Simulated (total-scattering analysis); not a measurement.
# Liquid Zr: a peak for each shell of neighbours

Liquid Zr at 2600 K, in a periodic box of 600 atoms; classical molecular dynamics, EAM Zr potential (Mendelev and Ackland, Philos. Mag. Lett. 87, 349 (2007)). The density is 5.90 g/cm³. All curves are averages over 8.0 ps. How it was made: 600 atoms placed at random at 6.06 g/cm³, melted at 2870 K for 8 ps, cooled at 100 K/ps.

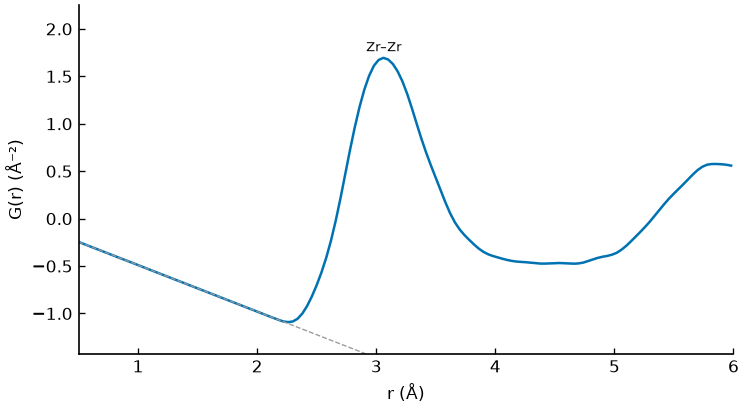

The first peak marks the nearest neighbours, whose g(r) is highest at 3.03 Å; up to the first minimum of g(r), at 4.32 Å, there are 12.6 of them. g(r) is still 0.8 there, so the count depends on where the shell is taken to end. At small r no two atoms meet, and G(r) follows −4πρ₀r (dashed) with ρ₀ = 0.0389 atoms per Å³. Measured curves are checked by that slope. The curve includes the broadening of a measurement up to Q = 30 Å⁻¹ with a Lorch window.

Values given without a source come from calculations.

Measured cost: 40 s on 1 thread of Intel Xeon Platinum 8375C at 2.90GHz (Ice Lake), shared host (LAMMPS, dynamics of 30927 steps in all, Zr, 600 atoms).
